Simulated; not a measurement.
Geometry relaxation, with input and output: C3H6S3 (charge +1)

The run: geometry relaxation of C3H6S3 (1,3,5-trithiane), charge +1, multiplicity 2. Method and program: HF/STO-3G, UHF.

The geometry was optimised with HF/STO-3G. Figures and captions count atoms from 1; the log counts them from 0 in places.

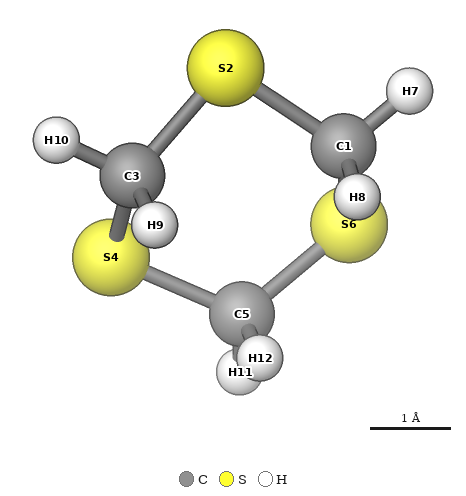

Fig. 1: The structure as given in the input (ball-and-stick view, seen at a tilt; atoms are numbered from 1 in the order of the input).

## Input
```yaml
crystal:
  periodic: [false, false, false]
  atoms:
    - {symbol: C, position_ang: [-1.364118, -0.692995, 0.377122]}
    - {symbol: S, position_ang: [-0.942582, -0.950325, -1.360159]}
    - {symbol: C, position_ang: [0.798073, -0.476515, -1.272515]}
    - {symbol: S, position_ang: [1.151731, 1.248296, -0.870014]}
    - {symbol: C, position_ang: [0.493556, 1.257178, 0.811884]}
    - {symbol: S, position_ang: [-1.285893, 1.004241, 0.989763]}
    - {symbol: H, position_ang: [-2.392079, -1.023582, 0.501908]}
    - {symbol: H, position_ang: [-0.750444, -1.339960, 1.004901]}
    - {symbol: H, position_ang: [1.323892, -1.132277, -0.577708]}
    - {symbol: H, position_ang: [1.222603, -0.661678, -2.255904]}
    - {symbol: H, position_ang: [0.713539, 2.236663, 1.228755]}
    - {symbol: H, position_ang: [1.031734, 0.530944, 1.421977]}
basis:
  gaussian:
    orbitals: STO-3G
total_charge: 1
hamiltonian:
  xc: hf
relax: {}
magnetization:
  spin_polarized: true
  initial_magnetization: 1
```

Run on 1 thread of Arm Neoverse V2, 24 GiB of memory available, shared host.

Launch command:
```bash
dft run input.yaml --threads 1 --pin off --max-ram 3480MiB --events-out events.jsonl --progress --plain --runs-dir runs
```

## The program's output
```
The last accepted step is kept in runs//last_step.txt (removed where the run ends without a failure and the disk answers)
Functional definition: HF
  name "HF"
  exchange = exact_x
  correlation = 0
672 factors; integrals over basis functions are off by at most 1.1e-5 eV
mean field evaluation 1: about -35238.0766 eV, gradient 1.5e1 eV
mean field evaluation 2: about -35238.2961 eV, gradient 1.5e1 eV
mean field evaluation 4: about -35240.1685 eV, gradient 1.4e0 eV
mean field evaluation 8: about -35240.2229 eV, gradient 2.1e-3 eV
mean field evaluation 16: about -35240.2217 eV, gradient 4.3e-4 eV
mean field evaluation 32: about -35239.9631 eV, gradient 1.2e0 eV
mean field evaluation 64: about -35240.7609 eV, gradient 3.5e-1 eV
mean field -35240.76160264 eV, -1295.0741018507 hartree, gradient 2.4e-5 eV, S^2 0.760192; 5 other end points of the search recorded, 0 dependent functions left out
the calculation of the forces begins
reference -35240.76160264 eV, -1295.0741018507 hartree; 36, 35 occupied and 12, 13 virtual orbitals, 672 factors
WARN: the results are in doubt because the forces break the atoms' symmetry
relax step   1: F+E_penalty+E_count = -35240.76160264 eV  Δ(F+E_penalty+E_count) = +0.000e0 eV  max|allowed force component| = 1.643e0 eV/Å  Δτ_max = 0.0000 Å  (227 SCF iters, accepted)
these checks for a lower state are left out or cut short: starts, cluster_reference, orbital_swaps, neighbouring_geometries, increment
672 factors; integrals over basis functions are off by at most 1.1e-5 eV
mean field evaluation 96: about -35240.8501 eV, gradient 1.1e-1 eV
mean field -35240.85019235 eV, -1295.0773574627 hartree, gradient 6.1e-5 eV, S^2 0.760753; 0 other end points of the search recorded, 0 dependent functions left out
the calculation of the forces begins
reference -35240.85019235 eV, -1295.0773574627 hartree; 36, 35 occupied and 12, 13 virtual orbitals, 672 factors
relax step   2: F+E_penalty+E_count = -35240.85019235 eV  Δ(F+E_penalty+E_count) = -8.859e-2 eV  max|allowed force component| = 8.460e-1 eV/Å  Δτ_max = 0.0624 Å  (35 SCF iters, accepted)
these checks for a lower state are left out or cut short: starts, cluster_reference, orbital_swaps, neighbouring_geometries, increment
672 factors; integrals over basis functions are off by at most 1.1e-5 eV
mean field -35240.87728717 eV, -1295.0783531789 hartree, gradient 6.8e-5 eV, S^2 0.761814; 0 other end points of the search recorded, 0 dependent functions left out
the calculation of the forces begins
reference -35240.87728717 eV, -1295.0783531789 hartree; 36, 35 occupied and 12, 13 virtual orbitals, 672 factors
relax step   3: F+E_penalty+E_count = -35240.87728717 eV  Δ(F+E_penalty+E_count) = -2.709e-2 eV  max|allowed force component| = 1.387e-1 eV/Å  Δτ_max = 0.0389 Å  (28 SCF iters, accepted)
these checks for a lower state are left out or cut short: starts, cluster_reference, orbital_swaps, neighbouring_geometries, increment
672 factors; integrals over basis functions are off by at most 1.1e-5 eV
mean field -35240.87831459 eV, -1295.0783909360 hartree, gradient 6.3e-5 eV, S^2 0.761959; 0 other end points of the search recorded, 0 dependent functions left out
the calculation of the forces begins
reference -35240.87831459 eV, -1295.0783909360 hartree; 36, 35 occupied and 12, 13 virtual orbitals, 672 factors
relax step   4: F+E_penalty+E_count = -35240.87831459 eV  Δ(F+E_penalty+E_count) = -1.027e-3 eV  max|allowed force component| = 2.786e-2 eV/Å  Δτ_max = 0.0059 Å  (30 SCF iters, accepted)
these checks for a lower state are left out or cut short: starts, cluster_reference, orbital_swaps, neighbouring_geometries, increment
672 factors; integrals over basis functions are off by at most 1.1e-5 eV
mean field -35240.87837771 eV, -1295.0783932555 hartree, gradient 6.4e-5 eV, S^2 0.761982; 0 other end points of the search recorded, 0 dependent functions left out
the calculation of the forces begins
reference -35240.87837771 eV, -1295.0783932555 hartree; 36, 35 occupied and 12, 13 virtual orbitals, 672 factors
relax step   5: F+E_penalty+E_count = -35240.87837771 eV  Δ(F+E_penalty+E_count) = -6.312e-5 eV  max|allowed force component| = 8.304e-3 eV/Å  Δτ_max = 0.0017 Å  (30 SCF iters, accepted)
672 factors; integrals over basis functions are off by at most 1.1e-5 eV
mean field evaluation 128: about -35240.8789 eV, gradient 2.4e-1 eV
mean field evaluation 160: about -35240.1182 eV, gradient 5.5e-1 eV
```

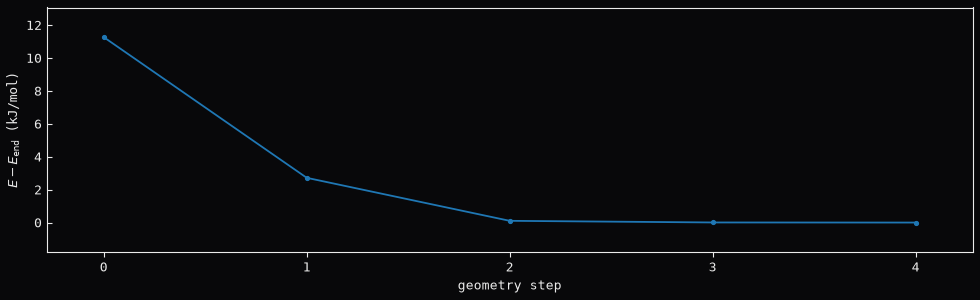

Fig. 2: Progress of the relaxation, step by step (the first geometry is step 0 here and step 1 in the log).

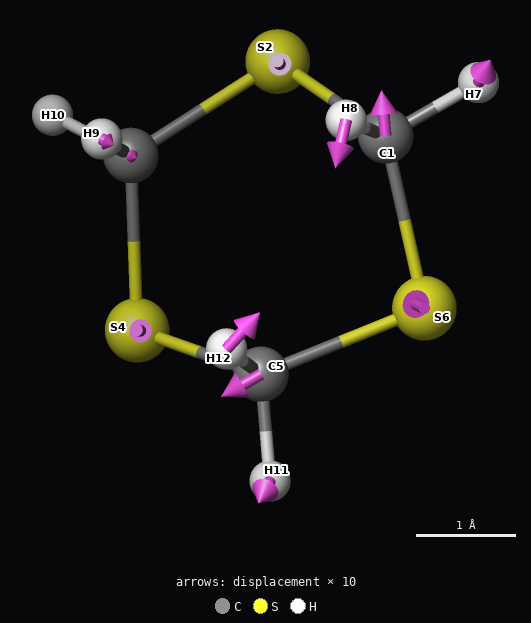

Fig. 3: The starting structure with the displacements as pink arrows, magnified 10 times (ball-and-stick view, seen at a tilt). The two geometries are laid on each other by the best rigid fit. The largest moves after the best rigid fit, 0.052 Å, are those of H8 and H12. By element the largest moves are H 0.052 Å, S 0.051 Å, C 0.047 Å. Distances before and after: C1–S6 1.806 → 1.848 Å, C1–S2 1.806 → 1.798 Å, C3–S4 1.806 → 1.811 Å. Among the angles that change: S6–C1–H8 109.7° → 105.8°, S2–C1–H8 109.7° → 113.4°, S2–C1–S6 116.7° → 113.3°. Over 4 geometry steps the energy falls by 11.3 kJ/mol. Largest force component: 1.6 eV/Å at the start, 0.0083 eV/Å at the end. (Atoms are counted from 1 in the order of the input.)

```
mean field -35240.87837771 eV, -1295.0783932555 hartree, gradient 6.4e-5 eV, S^2 0.761982; 3 other end points of the search recorded, 0 dependent functions left out
the calculation of the forces begins
reference -35240.87837771 eV, -1295.0783932555 hartree; 36, 35 occupied and 12, 13 virtual orbitals, 672 factors
Total energy: -35240.87837771 eV, -1295.0783932555 hartree
Atom 0 at    -1.372988    -0.735859     0.360040 Å, force    -0.005827     0.003676    -0.003062 eV/Å
Atom 1 at    -0.953812    -0.931656    -1.377835 Å, force     0.004118     0.001987    -0.000132 eV/Å
Atom 2 at     0.795186    -0.475434    -1.265063 Å, force     0.003557    -0.001538    -0.008304 eV/Å
Atom 3 at     1.136582     1.262833    -0.888597 Å, force    -0.001606    -0.004022    -0.001471 eV/Å
Atom 4 at     0.538345     1.270650     0.807370 Å, force    -0.003337     0.006289    -0.002480 eV/Å
Atom 5 at    -1.287201     1.016542     0.940177 Å, force     0.002267    -0.003365     0.005410 eV/Å
Atom 6 at    -2.401676    -1.055264     0.521818 Å, force     0.000987    -0.001611     0.001452 eV/Å
Atom 7 at    -0.722870    -1.303227     1.028658 Å, force    -0.001480    -0.000554     0.002679 eV/Å
Atom 8 at     1.316212    -1.127912    -0.564576 Å, force    -0.000314     0.000202     0.000435 eV/Å
Atom 9 at     1.220054    -0.660761    -2.249133 Å, force     0.000461    -0.000652     0.000952 eV/Å
Atom 10 at     0.739355     2.242178     1.256949 Å, force     0.001325    -0.001256     0.001531 eV/Å
Atom 11 at     0.992824     0.497901     1.430201 Å, force    -0.000150     0.000842     0.002990 eV/Å
Dipole moment:    -0.246248     0.049880     0.828418 e Å
```

## Trajectory as extended XYZ (Å, eV, eV/Å), 5 frames, from step=1 to step=5
```
12
Properties=species:S:1:pos:R:3:forces:R:3 step=1 energy=-35240.76160
C    -1.3641   -0.6930    0.3771   -0.4128  -1.5818  -0.6143
S    -0.9426   -0.9503   -1.3602   -0.1358   0.3863  -0.1024
C     0.7981   -0.4765   -1.2725    0.2085  -0.2551   0.2533
S     1.1517    1.2483   -0.8700   -0.3637   0.1470  -0.1557
C     0.4936    1.2572    0.8119    1.6432   0.5766  -0.1331
S    -1.2859    1.0042    0.9898   -0.3684   0.3187   0.1443
H    -2.3921   -1.0236    0.5019   -0.1176   0.0933   0.0811
H    -0.7504   -1.3400    1.0049    0.1385   0.4026   0.3368
H     1.3239   -1.1323   -0.5777    0.0150  -0.0072  -0.0321
H     1.2226   -0.6617   -2.2559   -0.0350   0.0461  -0.0569
H     0.7135    2.2367    1.2288   -0.1169   0.0939   0.0812
H     1.0317    0.5309    1.4220   -0.4550  -0.2203   0.1979
12
Properties=species:S:1:pos:R:3:forces:R:3 step=2 energy=-35240.85019
C    -1.3851   -0.7399    0.3608    0.5131  -0.4850  -0.2235
S    -0.9555   -0.9230   -1.3846   -0.0873  -0.1107   0.1415
C     0.7937   -0.4756   -1.2582   -0.0096   0.0285  -0.0874
S     1.1295    1.2658   -0.8966    0.0708   0.0553   0.1784
C     0.5412    1.2824    0.8117    0.5579  -0.4380  -0.2130
S    -1.2561    0.9875    0.9375   -0.8460   0.7296   0.3421
H    -2.4153   -1.0577    0.5155   -0.0123   0.1145   0.0402
H    -0.7358   -1.3182    1.0256   -0.1157  -0.0446  -0.1251
H     1.3151   -1.1284   -0.5578   -0.0297   0.0253   0.0136
H     1.2191   -0.6614   -2.2419    0.0176  -0.0172   0.0020
H     0.7421    2.2570    1.2545   -0.1211   0.0003   0.0147
H     1.0071    0.5115    1.4335    0.0621   0.1421  -0.0835
12
Properties=species:S:1:pos:R:3:forces:R:3 step=3 energy=-35240.87729
C    -1.3743   -0.7355    0.3617    0.0494  -0.1009  -0.1247
S    -0.9546   -0.9291   -1.3810    0.0020   0.0069   0.1387
C     0.7951   -0.4758   -1.2630   -0.0032   0.0196  -0.0747
S     1.1348    1.2642   -0.8920   -0.0367  -0.0337   0.1297
C     0.5376    1.2715    0.8091    0.1289  -0.0175  -0.1061
S    -1.2846    1.0138    0.9409   -0.0429   0.0317   0.0413
H    -2.4036   -1.0540    0.5204   -0.0056   0.0086   0.0138
H    -0.7251   -1.3100    1.0269   -0.0294   0.0468  -0.0193
H     1.3162   -1.1284   -0.5625   -0.0137   0.0111   0.0087
H     1.2205   -0.6617   -2.2468    0.0063  -0.0067   0.0029
H     0.7383    2.2443    1.2558   -0.0117   0.0021   0.0124
H     0.9997    0.5006    1.4306   -0.0435   0.0319  -0.0226
12
Properties=species:S:1:pos:R:3:forces:R:3 step=4 energy=-35240.87832
C    -1.3736   -0.7357    0.3610    0.0161  -0.0089  -0.0278
S    -0.9534   -0.9315   -1.3775   -0.0107  -0.0032   0.0041
C     0.7958   -0.4759   -1.2659   -0.0042   0.0010   0.0137
S     1.1364    1.2623   -0.8884    0.0015   0.0096   0.0069
C     0.5379    1.2710    0.8084    0.0158  -0.0092  -0.0279
S    -1.2873    1.0168    0.9397    0.0026  -0.0059   0.0154
H    -2.4025   -1.0545    0.5220    0.0018  -0.0029   0.0006
H    -0.7236   -1.3046    1.0288   -0.0087   0.0128   0.0057
H     1.3172   -1.1285   -0.5659    0.0012  -0.0015   0.0017
H     1.2205   -0.6609   -2.2502   -0.0039   0.0032   0.0025
H     0.7385    2.2429    1.2572    0.0028  -0.0018   0.0008
H     0.9941    0.4986    1.4308   -0.0143   0.0069   0.0044
12
Properties=species:S:1:pos:R:3:forces:R:3 step=5 energy=-35240.87838
C    -1.3730   -0.7359    0.3600   -0.0058   0.0037  -0.0031
S    -0.9538   -0.9317   -1.3778    0.0041   0.0020  -0.0001
C     0.7952   -0.4754   -1.2651    0.0036  -0.0015  -0.0083
S     1.1366    1.2628   -0.8886   -0.0016  -0.0040  -0.0015
C     0.5383    1.2707    0.8074   -0.0033   0.0063  -0.0025
S    -1.2872    1.0165    0.9402    0.0023  -0.0034   0.0054
H    -2.4017   -1.0553    0.5218    0.0010  -0.0016   0.0015
H    -0.7229   -1.3032    1.0287   -0.0015  -0.0006   0.0027
H     1.3162   -1.1279   -0.5646   -0.0003   0.0002   0.0004
H     1.2201   -0.6608   -2.2491    0.0005  -0.0007   0.0010
H     0.7394    2.2422    1.2569    0.0013  -0.0013   0.0015
H     0.9928    0.4979    1.4302   -0.0001   0.0008   0.0030
```

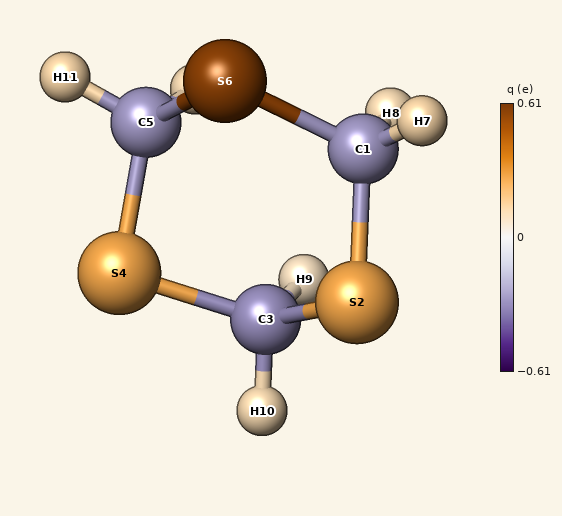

Fig. 4: Mulliken charges, as the colour of each atom (ball-and-stick view, seen at a tilt; atoms are numbered from 1 in the order of the input; Mulliken charges depend strongly on the basis). By element: C −0.30 to −0.28, S +0.28 to +0.58 and H +0.09 to +0.14 e.

## Results in brief

| quantity | value |
| --- | --- |
| outcome | converged |
| total energy | −1295.078393 hartree |
| basis functions | 48 |
| largest force | 0.009 eV/Å |
| ⟨S²⟩ | 0.762 |
| SCF solution under orbital rotations | stable |
| wall time | 13 s |
| peak memory | 0.15 GiB |
